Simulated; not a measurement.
**Molecular dynamics, with input and output: Si2NH8Cl (part 4 of 5)**

Si2NH8Cl; UKS PBE0/STO-3G. It belongs to a series of runs on one base structure; here: dynamics from the start.

Geometry of the input (Å):
```
Si -1.1625  0.1571  0.3933
N  0.3308  -1.2489  0.9666
H  -1.4797  0.2351  1.8213
H  -1.9981  1.2887  -0.0947
Cl -2.1450  -1.3699  -0.5370
H  0.9669  -0.5769  0.0045
Si 0.8441  0.9848  -1.0288
H  0.1880  -2.2315  0.7636
H  0.8080  -1.1619  1.8571
H  0.7458  0.5895  -2.4352
H  2.2942  0.9060  -0.7320
H  0.6075  2.4278  -0.9787
```

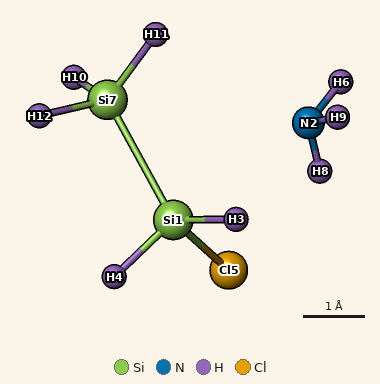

Fig. 1: The geometry at step 93 of the log (ball-and-stick view, seen at a tilt; atoms are numbered from 1 in the order of the input).

## Trajectory as extended XYZ, continued
```
12
Properties=species:S:1:pos:R:3:forces:R:3 step=69 time_fs=34.5 energy=-29547.03000 temperature=1196.6
Si   -1.0179    0.4101    0.1802   -2.9923  -2.2272   2.3167
N     0.4814   -1.4976    0.9337   -5.4428   2.6094   0.7738
H    -0.5811    0.6444    1.5549   -0.7701  -0.5835  -0.0302
H    -2.1015    1.3092    0.0915   -0.9399   0.5573  -0.3050
Cl   -2.1556   -1.4536   -0.5164    1.2079   1.8210   0.8788
H     1.2039   -2.1142    0.8806    5.4187  -3.8916  -1.1964
Si    0.6421    1.0255   -0.8910    3.4323   0.0290  -3.3437
H    -0.3347   -2.1820    0.9183    0.2060   0.5934   0.0821
H     0.5508   -1.2489    1.9438   -0.2843   0.3141   0.4555
H     0.5945    0.3015   -2.1885    0.3694   0.8877   0.6647
H     1.7689    0.5376   -0.1530    0.3095  -0.0811  -0.0605
H     0.9126    2.4431   -1.0137   -0.5144  -0.0286  -0.2357
12
Properties=species:S:1:pos:R:3:forces:R:3 step=71 time_fs=35.5 energy=-29547.05097 temperature=1209.6
Si   -1.0264    0.4123    0.1767   -3.0270  -1.8695   2.1655
N     0.4800   -1.5086    0.9379    1.4226   1.1073  -2.9752
H    -0.5841    0.6421    1.5536   -0.8018  -0.6301  -0.0856
H    -2.1034    1.3386    0.0816   -0.6792   0.2874  -0.2610
Cl   -2.1514   -1.4515   -0.5129    1.1689   1.8394   0.8832
H     1.2335   -2.1959    0.8929    1.6487  -0.7712  -0.9757
Si    0.6435    1.0270   -0.8941    3.6919   0.1423  -2.8417
H    -0.2866   -2.1241    0.9527   -3.4486  -2.3929  -0.4693
H     0.5351   -1.3173    1.8923    0.2986   1.6779   4.5365
H     0.6147    0.3143   -2.1924    0.3328   0.8249   0.5801
H     1.7863    0.5480   -0.1380   -0.0906   0.0843  -0.3230
H     0.8877    2.4611   -1.0024   -0.5165  -0.2999  -0.2339
12
Properties=species:S:1:pos:R:3:forces:R:3 step=74 time_fs=37.0 energy=-29546.75859 temperature=998.0
Si   -1.0410    0.4144    0.1729   -3.1732  -1.1610   1.6789
N     0.4808   -1.5238    0.9401    6.9076  -0.5185  -3.6901
H    -0.6030    0.6272    1.5504   -0.7813  -0.6334  -0.0191
H    -2.1173    1.3867    0.0622   -0.1029  -0.2894  -0.1657
Cl   -2.1446   -1.4474   -0.5074    1.0626   1.8113   0.8574
H     1.2990   -2.3253    0.8948   -2.2609   2.5158  -0.5415
Si    0.6479    1.0295   -0.9006    3.7271   0.4178  -1.7670
H    -0.2839   -2.0864    0.9949   -5.6208  -4.2961  -0.9266
H     0.5185   -1.3891    1.9001    0.9488   1.9192   5.2860
H     0.6508    0.3476   -2.1888    0.2644   0.5322   0.1217
H     1.8099    0.5654   -0.1219   -0.5199   0.2577  -0.6028
H     0.8413    2.4823   -0.9895   -0.4517  -0.5555  -0.2313
12
Properties=species:S:1:pos:R:3:forces:R:3 step=76 time_fs=38.0 energy=-29547.16444 temperature=1300.0
Si   -1.0521    0.4153    0.1710   -3.2003  -0.7050   1.2234
N     0.4867   -1.5342    0.9384    4.2665  -2.7223   0.1040
H    -0.6250    0.6098    1.5479   -0.7231  -0.6006   0.1025
H    -2.1285    1.4161    0.0472    0.2367  -0.6395  -0.0991
Cl   -2.1396   -1.4441   -0.5034    0.9488   1.7640   0.8057
H     1.3207   -2.3856    0.8890   -3.0358   3.0995  -0.2893
Si    0.6525    1.0312   -0.9058    3.4499   0.6121  -0.9798
H    -0.3464   -2.1103    1.0125   -2.0380  -1.8844  -1.0289
H     0.5179   -1.4140    1.9684    0.8602   1.1105   1.3761
H     0.6782    0.3766   -2.1843    0.2220   0.2555  -0.3267
H     1.8200    0.5799   -0.1179   -0.6187   0.2968  -0.6607
H     0.8049    2.4901   -0.9837   -0.3683  -0.5866  -0.2273
12
Properties=species:S:1:pos:R:3:forces:R:3 step=79 time_fs=39.5 energy=-29547.19289 temperature=1329.0
Si   -1.0709    0.4162    0.1690   -2.9635  -0.2323   0.4960
N     0.5004   -1.5536    0.9366   -0.3190  -4.3768   4.1991
H    -0.6706    0.5729    1.5464   -0.5972  -0.5163   0.3161
H    -2.1406    1.4480    0.0230    0.5105  -0.9464  -0.0188
Cl   -2.1318   -1.4382   -0.4969    0.7387   1.6486   0.6903
H     1.2996   -2.4213    0.8756   -2.6685   2.6719  -0.0443
Si    0.6615    1.0343   -0.9140    2.6049   0.7587  -0.0310
H    -0.4662   -2.1732    1.0205    2.6493   1.1130  -0.9534
H     0.5317   -1.4333    2.0863    0.5347   0.1796  -2.9855
H     0.7231    0.4238   -2.1847    0.1696  -0.1201  -0.9263
H     1.8244    0.6067   -0.1236   -0.4510   0.2418  -0.5287
H     0.7440    2.4916   -0.9791   -0.2085  -0.4216  -0.2137
12
Properties=species:S:1:pos:R:3:forces:R:3 step=81 time_fs=40.5 energy=-29547.10267 temperature=1261.7
Si   -1.0846    0.4166    0.1679   -2.5583  -0.1140   0.0859
N     0.5097   -1.5702    0.9387   -2.5117  -3.6745   5.1599
H    -0.7084    0.5421    1.5489   -0.5143  -0.4429   0.4118
H    -2.1429    1.4584    0.0066    0.5016  -0.9641   0.0126
Cl   -2.1263   -1.4337   -0.4924    0.5914   1.5364   0.6021
H     1.2531   -2.4127    0.8658   -1.5167   1.5027  -0.0088
Si    0.6687    1.0367   -0.9196    1.8306   0.6844   0.2290
H    -0.5205   -2.2057    1.0144    3.9266   1.9156  -0.7986
H     0.5477   -1.4429    2.1348    0.3683  -0.1430  -4.1220
H     0.7551    0.4544   -2.1952    0.1293  -0.2423  -1.0632
H     1.8217    0.6276   -0.1339   -0.1501   0.1482  -0.3091
H     0.7006    2.4874   -0.9786   -0.0967  -0.2064  -0.1996
12
Properties=species:S:1:pos:R:3:forces:R:3 step=83 time_fs=41.5 energy=-29547.19656 temperature=1333.3
Si   -1.0993    0.4171    0.1669   -1.9585  -0.1589  -0.1942
N     0.5172   -1.5893    0.9442   -4.7313  -1.5922   5.3426
H    -0.7511    0.5070    1.5553   -0.4485  -0.3604   0.4182
H    -2.1405    1.4597   -0.0098    0.3416  -0.8234   0.0215
Cl   -2.1206   -1.4288   -0.4877    0.4494   1.3969   0.5100
H     1.1927   -2.3904    0.8558    0.5181  -0.6730  -0.1649
Si    0.6765    1.0393   -0.9251    0.9909   0.4788   0.1157
H    -0.5377   -2.2202    1.0006    4.2818   2.2081  -0.6068
H     0.5673   -1.4537    2.1443    0.2371  -0.3155  -4.3438
H     0.7884    0.4828   -2.2157    0.0675  -0.2313  -0.8933
H     1.8176    0.6500   -0.1472    0.2442   0.0356  -0.0239
H     0.6564    2.4812   -0.9800    0.0077   0.0354  -0.1813
12
Properties=species:S:1:pos:R:3:forces:R:3 step=86 time_fs=43.0 energy=-29547.66798 temperature=1697.9
Si   -1.1224    0.4176    0.1651   -0.8026  -0.4801  -0.3164
N     0.5220   -1.6192    0.9594   -6.5783   2.0252   4.0651
H    -0.8231    0.4482    1.5720   -0.3801  -0.2203   0.2243
H    -2.1318    1.4478   -0.0339   -0.1248  -0.3506  -0.0115
Cl   -2.1119   -1.4207   -0.4804    0.2598   1.1401   0.3664
H     1.1188   -2.3772    0.8364    3.5703  -3.9848  -0.7664
Si    0.6887    1.0435   -0.9333   -0.1281   0.0895  -0.4933
H    -0.4886   -2.2027    0.9698    3.2277   1.9079  -0.2424
H     0.6006   -1.4756    2.0833    0.0984  -0.2768  -2.8526
H     0.8392    0.5216   -2.2610   -0.0763  -0.0611  -0.2043
H     1.8170    0.6838   -0.1666    0.7886  -0.0946   0.3758
H     0.5904    2.4731   -0.9852    0.1453   0.3055  -0.1449
12
Properties=species:S:1:pos:R:3:forces:R:3 step=88 time_fs=44.0 energy=-29548.11636 temperature=2032.7
Si   -1.1383    0.4177    0.1639    0.0172  -0.7782  -0.2250
N     0.5198   -1.6379    0.9730   -3.5999   1.7752   0.7367
H    -0.8757    0.4062    1.5861   -0.3368  -0.1118  -0.0088
H    -2.1268    1.4350   -0.0502   -0.5017   0.0593  -0.0582
Cl   -2.1060   -1.4150   -0.4755    0.1517   0.9323   0.2657
H     1.1073   -2.4105    0.8154    3.0698  -2.9562  -0.7894
Si    0.6969    1.0463   -0.9390   -0.6132  -0.0995  -0.8697
H    -0.4162   -2.1680    0.9458    0.6429   0.7875  -0.0085
H     0.6243   -1.4935    2.0069    0.1882   0.0936   0.2415
H     0.8723    0.5465   -2.2946   -0.1903   0.0564   0.3294
H     1.8253    0.7054   -0.1756    0.9394  -0.1071   0.5014
H     0.5480    2.4710   -0.9905    0.2328   0.3486  -0.1151
12
Properties=species:S:1:pos:R:3:forces:R:3 step=90 time_fs=45.0 energy=-29547.90749 temperature=1871.6
Si   -1.1541    0.4176    0.1625    0.7447  -1.0191  -0.0603
N     0.5153   -1.6554    0.9871    2.6182   0.4618  -4.4564
H    -0.9315    0.3632    1.6001   -0.2787   0.0122  -0.2672
H    -2.1266    1.4227   -0.0669   -0.8184   0.4253  -0.1069
Cl   -2.1000   -1.4090   -0.4704    0.0469   0.6876   0.1543
H     1.1242   -2.4709    0.7872    1.0686  -0.0381  -0.2373
Si    0.7049    1.0491   -0.9450   -0.8287  -0.1769  -1.0100
H    -0.3390   -2.1266    0.9216   -4.0686  -1.4645  -0.0633
H     0.6500   -1.5103    1.9340    0.6545   0.7703   4.9100
H     0.9037    0.5718   -2.3251   -0.2969   0.1210   0.7641
H     1.8424    0.7260   -0.1799    0.8320  -0.0486   0.4558
H     0.5078    2.4721   -0.9969    0.3264   0.2690  -0.0828
12
Properties=species:S:1:pos:R:3:forces:R:3 step=93 time_fs=46.5 energy=-29547.33276 temperature=1444.5
Si   -1.1773    0.4168    0.1605    1.4301  -0.9981   0.1513
N     0.5130   -1.6811    1.0020    8.2642  -0.6491  -6.4257
H    -1.0200    0.2992    1.6157   -0.1488   0.2227  -0.5789
H    -2.1412    1.4125   -0.0941   -0.9504   0.6385  -0.1258
Cl   -2.0911   -1.3996   -0.4628   -0.1687   0.2534  -0.0741
H     1.1640   -2.5562    0.7428   -1.1615   2.7151   0.6877
Si    0.7163    1.0533   -0.9545   -0.7761  -0.0780  -0.6857
H    -0.3081   -2.0963    0.8828   -7.5877  -3.0978  -0.2483
H     0.7014   -1.5209    1.9181    0.7463   0.7893   6.1269
H     0.9451    0.6120   -2.3566   -0.4073   0.0871   1.0734
H     1.8818    0.7564   -0.1789    0.2797   0.1131   0.1338
H     0.4537    2.4780   -1.0079    0.4801   0.0038  -0.0345
12
Properties=species:S:1:pos:R:3:forces:R:3 step=95 time_fs=47.5 energy=-29547.80601 temperature=1792.8
Si   -1.1922    0.4158    0.1591    1.5735  -0.6409   0.1784
N     0.5181   -1.6987    1.0065    5.2872  -1.8436  -3.3497
H    -1.0809    0.2589    1.6195   -0.0371   0.3656  -0.6727
H    -2.1622    1.4130   -0.1136   -0.7515   0.4868  -0.0749
Cl   -2.0851   -1.3932   -0.4577   -0.3768  -0.0807  -0.2791
H     1.1796   -2.5841    0.7201   -1.6555   2.9491   1.0420
Si    0.7236    1.0560   -0.9612   -0.6621   0.0949  -0.1856
H    -0.3730   -2.1110    0.8547   -2.9753  -1.0500   0.6827
H     0.7444   -1.5184    1.9802   -0.3672  -0.2921   1.7849
H     0.9680    0.6399   -2.3651   -0.4339  -0.0171   1.0148
H     1.9122    0.7778   -0.1762   -0.1791   0.2115  -0.1344
H     0.4231    2.4824   -1.0157    0.5779  -0.1835  -0.0063
12
Properties=species:S:1:pos:R:3:forces:R:3 step=98 time_fs=49.0 energy=-29547.55860 temperature=1609.8
Si   -1.2135    0.4140    0.1573    1.4788   0.2524   0.0117
N     0.5316   -1.7275    1.0094    0.0757  -1.3677   0.2666
H    -1.1726    0.2055    1.6134    0.1521   0.5513  -0.5952
H    -2.2059    1.4214   -0.1440   -0.1812  -0.0146   0.0746
Cl   -2.0765   -1.3838   -0.4502   -0.7338  -0.6420  -0.6298
H     1.1742   -2.5758    0.7047   -1.1464   1.6259   1.0104
Si    0.7340    1.0601   -0.9713   -0.6268   0.4110   0.8019
H    -0.5106   -2.1475    0.8272    2.9445   0.9656   1.7375
H     0.7998   -1.5225    2.0956   -1.5252  -1.4442  -2.8200
H     0.9947    0.6809   -2.3606   -0.3945  -0.2635   0.5529
H     1.9535    0.8138   -0.1751   -0.7243   0.2783  -0.4360
H     0.3879    2.4854   -1.0275    0.6813  -0.3525   0.0254
12
Properties=species:S:1:pos:R:3:forces:R:3 step=100 time_fs=50.0 energy=-29547.06238 temperature=1230.6
Si   -1.2271    0.4128    0.1560    1.3600   0.8995  -0.2121
N     0.5411   -1.7479    1.0113   -2.4562   0.3754   1.9056
H    -1.2322    0.1762    1.6021    0.2787   0.6457  -0.4037
H    -2.2380    1.4275   -0.1636    0.2206  -0.3584   0.1835
Cl   -2.0710   -1.3777   -0.4454   -0.9531  -1.0349  -0.8607
H     1.1563   -2.5490    0.7066    0.0129  -0.2067   0.4877
Si    0.7408    1.0630   -0.9777   -0.7625   0.5934   1.4975
H    -0.5747   -2.1627    0.8283    4.5216   1.2704   1.7974
H     0.8200   -1.5410    2.1447   -1.7035  -1.6403  -3.9861
H     1.0077    0.7054   -2.3504   -0.3231  -0.4574   0.0675
H     1.9731    0.8410   -0.1792   -0.8997   0.2608  -0.5133
H     0.3724    2.4834   -1.0350    0.7043  -0.3474   0.0369
12
Properties=species:S:1:pos:R:3:forces:R:3 step=102 time_fs=51.0 energy=-29546.78254 temperature=1017.2
Si   -1.2402    0.4120    0.1547    1.2849   1.4640  -0.4861
N     0.5490   -1.7680    1.0144   -4.5040   2.3875   3.1437
H    -1.2891    0.1530    1.5870    0.3956   0.7151  -0.1306
H    -2.2681    1.4303   -0.1814    0.5399  -0.6032   0.2699
Cl   -2.0657   -1.3719   -0.4409   -1.1256  -1.4189  -1.0687
H     1.1387   -2.5244    0.7130    1.4730  -2.2922  -0.3317
Si    0.7472    1.0661   -0.9836   -1.0281   0.7015   2.0897
H    -0.5962   -2.1660    0.8464    5.0429   1.2499   1.5990
H     0.8240   -1.5751    2.1562   -1.6311  -1.5261  -4.2092
H     1.0176    0.7255   -2.3396   -0.2369  -0.6393  -0.4391
H     1.9842    0.8708   -0.1881   -0.8941   0.2007  -0.4755
H     0.3636    2.4781   -1.0422    0.6837  -0.2388   0.0386
12
Properties=species:S:1:pos:R:3:forces:R:3 step=105 time_fs=52.5 energy=-29547.22130 temperature=1350.5
Si   -1.2590    0.4117    0.1524    1.3426   2.0370  -0.8646
N     0.5550   -1.7950    1.0232   -4.4494   2.8658   2.5549
H    -1.3671    0.1313    1.5629    0.5417   0.7787   0.3203
H    -2.3030    1.4235   -0.2032    0.7714  -0.7004   0.3201
Cl   -2.0584   -1.3639   -0.4347   -1.2775  -1.9459  -1.3236
H     1.1401   -2.5307    0.7150    1.8176  -2.8815  -0.8550
Si    0.7562    1.0713   -0.9911   -1.6025   0.6557   2.4680
H    -0.5396   -2.1493    0.9011    4.0278   0.7303   0.9766
H     0.8017   -1.6522    2.1009   -1.0471  -0.8659  -2.4946
H     1.0284    0.7439   -2.3322   -0.1477  -0.8091  -0.9089
H     1.9855    0.9187   -0.2096   -0.5512   0.0546  -0.2127
H     0.3626    2.4665   -1.0524    0.5743   0.0806   0.0194
12
Properties=species:S:1:pos:R:3:forces:R:3 step=107 time_fs=53.5 energy=-29547.59093 temperature=1622.6
Si   -1.2710    0.4124    0.1505    1.5355   2.2103  -0.9865
N     0.5552   -1.8105    1.0313   -0.9679   1.3628  -0.6409
H    -1.4128    0.1261    1.5500    0.6182   0.8031   0.5523
H    -2.3174    1.4107   -0.2140    0.7346  -0.5770   0.2848
Cl   -2.0539   -1.3593   -0.4309   -1.3207  -2.2622  -1.4525
H     1.1625   -2.5687    0.7069    0.3373  -1.0609  -0.3582
Si    0.7615    1.0750   -0.9951   -2.0345   0.4854   2.2483
H    -0.4528   -2.1289    0.9501    0.9866  -0.2864   0.2233
H     0.7737   -1.7148    2.0322   -0.0531  -0.1383   0.9345
H     1.0337    0.7467   -2.3375   -0.1518  -0.8146  -0.8601
H     1.9793    0.9514   -0.2267   -0.1488  -0.0598   0.0636
H     0.3688    2.4594   -1.0590    0.4644   0.3376  -0.0087
12
Properties=species:S:1:pos:R:3:forces:R:3 step=110 time_fs=55.0 energy=-29546.64299 temperature=912.2
Si   -1.2880    0.4148    0.1471    2.0711   2.1827  -0.8346
N     0.5556   -1.8322    1.0415    7.9320   1.0813  -6.4067
H    -1.4701    0.1326    1.5409    0.7095   0.8278   0.6602
H    -2.3264    1.3820   -0.2253    0.3994  -0.1508   0.1196
Cl   -2.0479   -1.3534   -0.4261   -1.3581  -2.6799  -1.5892
H     1.1974   -2.6391    0.6901   -1.6779   1.4202   0.4352
Si    0.7682    1.0808   -0.9996   -2.6007   0.1437   1.3965
H    -0.3252   -2.1098    1.0244   -7.9090  -3.0950  -1.0416
H     0.7355   -1.8096    1.9617    1.8881   0.5253   7.1325
H     1.0387    0.7366   -2.3596   -0.2439  -0.6681  -0.2887
H     1.9687    0.9992   -0.2505    0.4959  -0.2190   0.4855
H     0.3863    2.4553   -1.0690    0.2936   0.6318  -0.0688
12
Properties=species:S:1:pos:R:3:forces:R:3 step=112 time_fs=56.0 energy=-29546.64501 temperature=910.5
Si   -1.2984    0.4173    0.1444    2.5341   2.0350  -0.5235
N     0.5616   -1.8457    1.0436    8.4934   1.0899  -4.8772
H    -1.4999    0.1469    1.5426    0.7599   0.8350   0.5535
H    -2.3272    1.3604   -0.2313    0.0406   0.2329  -0.0490
Cl   -2.0443   -1.3504   -0.4234   -1.4011  -2.8963  -1.6535
H     1.2035   -2.6725    0.6829   -2.0348   1.7665   0.6248
Si    0.7715    1.0848   -1.0020   -2.8020  -0.0208   0.7894
H    -0.3185   -2.1290    1.0635   -8.0775  -3.2587  -1.1453
H     0.7293   -1.8673    1.9891    1.8442   0.3526   5.5134
H     1.0393    0.7217   -2.3787   -0.3211  -0.5103   0.2286
H     1.9666    1.0286   -0.2611    0.7580  -0.3026   0.6511
H     0.4016    2.4597   -1.0765    0.2064   0.6767  -0.1122
12
Properties=species:S:1:pos:R:3:forces:R:3 step=114 time_fs=57.0 energy=-29547.29806 temperature=1396.4
Si   -1.3080    0.4206    0.1415    2.9762   1.8741  -0.1276
N     0.5731   -1.8585    1.0424    2.9349  -0.0586  -0.1175
H    -1.5224    0.1691    1.5495    0.8020   0.8234   0.3408
H    -2.3276    1.3411   -0.2376   -0.3308   0.6049  -0.2280
Cl   -2.0412   -1.3482   -0.4212   -1.4526  -3.0460  -1.6924
H     1.1906   -2.6896    0.6816   -1.6200   1.1204   0.5201
Si    0.7739    1.0888   -1.0041   -2.7817  -0.0568   0.3852
H    -0.3850   -2.1781    1.0917   -2.0427  -1.3945  -1.0832
H     0.7403   -1.9216    2.0675    0.9796   0.2818   0.8141
H     1.0368    0.7019   -2.3956   -0.3782  -0.3464   0.6879
H     1.9716    1.0552   -0.2656    0.7605  -0.3692   0.6506
H     0.4190    2.4705   -1.0850    0.1526   0.5669  -0.1498
12
Properties=species:S:1:pos:R:3:forces:R:3 step=117 time_fs=58.5 energy=-29546.93625 temperature=1130.1
Si   -1.3204    0.4266    0.1372    3.3535   1.8161   0.3887
N     0.5933   -1.8780    1.0412   -3.3895  -0.4613   4.8230
H    -1.5417    0.2171    1.5651    0.8345   0.7491  -0.0491
H    -2.3349    1.3237   -0.2517   -0.6509   0.9101  -0.4073
Cl   -2.0372   -1.3465   -0.4187   -1.4903  -3.1383  -1.6742
H     1.1453   -2.6995    0.6876   -0.1309  -0.8392  -0.1260
Si    0.7757    1.0947   -1.0071   -2.3773   0.1430   0.3185
H    -0.5091   -2.2721    1.1147    3.7643   0.7843  -0.9805
H     0.7724   -1.9975    2.1906    0.0580   0.4618  -3.5513
H     1.0263    0.6663   -2.4077   -0.3958  -0.1486   1.0825
H     1.9918    1.0882   -0.2612    0.3038  -0.4536   0.3623
H     0.4477    2.4961   -1.1006    0.1204   0.1765  -0.1867
```

Cost: the PBE0/STO-3G dynamics run behind this (12 atoms in its input) took 8 min (wall time) on one thread of Intel Xeon at 2.6 GHz (Ice Lake), with a peak memory of 0.17 GiB. Launch command: `dft run input.yaml --threads 1 --pin off --max-ram 2048MiB --backend cpu --events-out ev --progress --plain --runs-dir out`. The host was shared, and the program was a development build.
